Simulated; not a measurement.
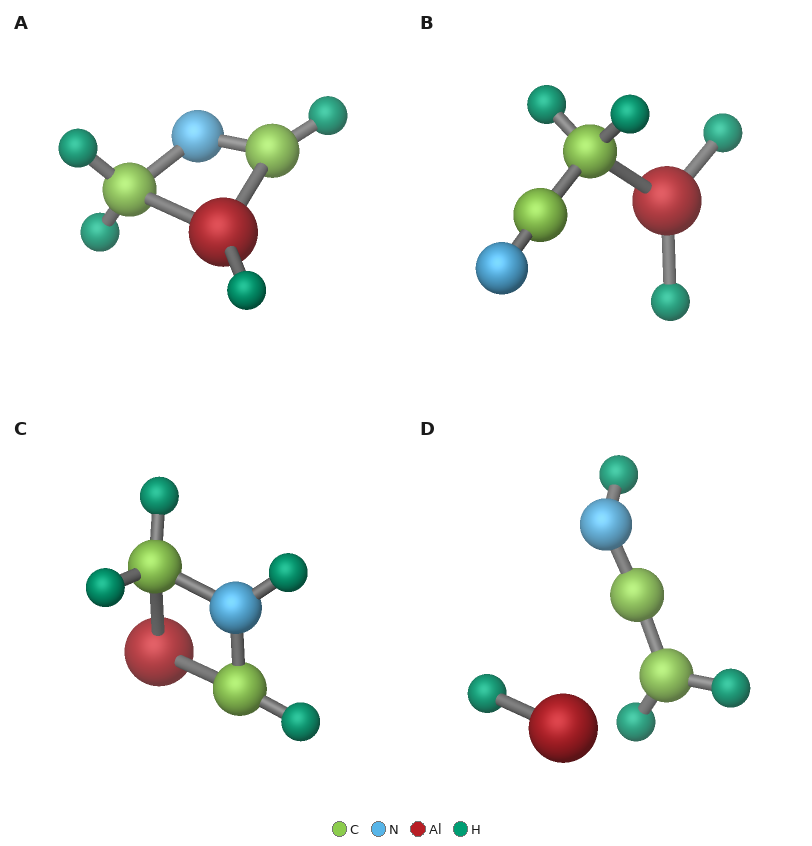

4 stationary structures of one formula. Geometries: PBE0-D4/def2-TZVP. Electronic energies: PBE-D4/def2-TZVPP, without zero-point energy. No frequency run is at hand to confirm each as a minimum. Each is one conformer, not always the lowest.

**Rank them by energy, lowest first.**

B is lowest (Cs); A lies 20.8 kcal/mol above it, C lies 29.4 kcal/mol above it (C1), D lies 39.0 kcal/mol above it (C1).

Timing: 4 timed runs behind this (PBE-D4/def2-TZVPP; inputs of 8 atoms) took 1.8 to 2.3 s of wall time each, on 2 threads of Arm Neoverse V1 or Arm Neoverse V2. The hosts were shared with other jobs. The program was a development build.
